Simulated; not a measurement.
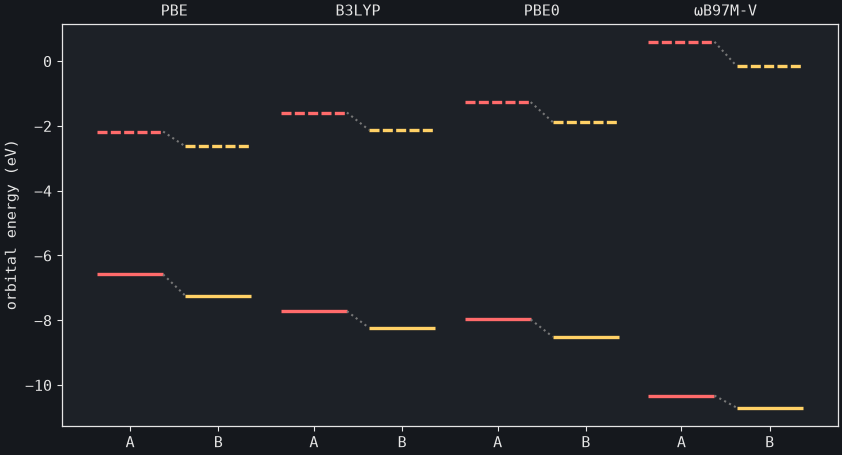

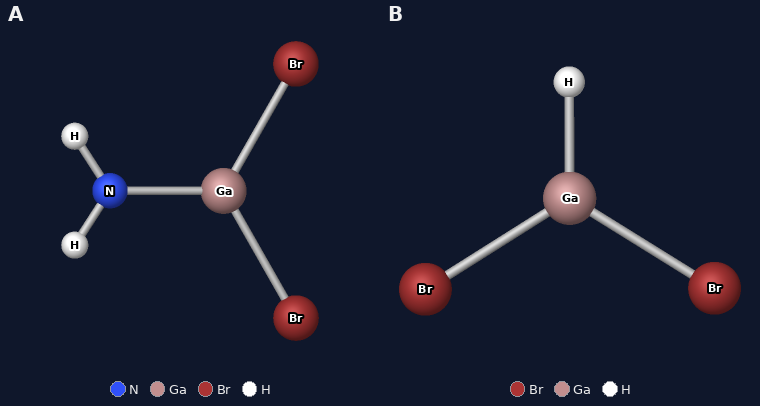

One change: A, GaNH₂Br₂ (SMILES [NH2][Ga]([Br])[Br]), becomes B, GaHBr₂ (SMILES [Br][GaH][Br]). NH₂ on Ga is replaced by H. HOMO (solid) and LUMO (dashed) computed in def2-TZVPP at PBE0-D4/def2-TZVP geometries, both minima by their frequencies, gas phase. Empty levels above zero depend strongly on the basis.

### What does the change do to HOMO and LUMO?

PBE: the HOMO falls by 0.65 eV, the LUMO falls by 0.46 eV, and the separation goes from 4.41 to 4.61 eV. B3LYP: the HOMO falls by 0.51 eV, the LUMO falls by 0.54 eV, and the separation goes from 6.13 to 6.11 eV. PBE0: the HOMO falls by 0.54 eV, the LUMO falls by 0.62 eV, and the separation goes from 6.71 to 6.63 eV. ωB97M-V: the HOMO falls by 0.37 eV, the LUMO falls by 0.75 eV, and the separation goes from 10.93 to 10.55 eV.

### Do the functionals agree on the effect?

They agree on the direction for both levels; the HOMO shift lies between −0.65 and −0.37 eV and the LUMO shift between −0.75 and −0.46 eV, while the separations themselves differ by up to 6.5 eV between functionals.
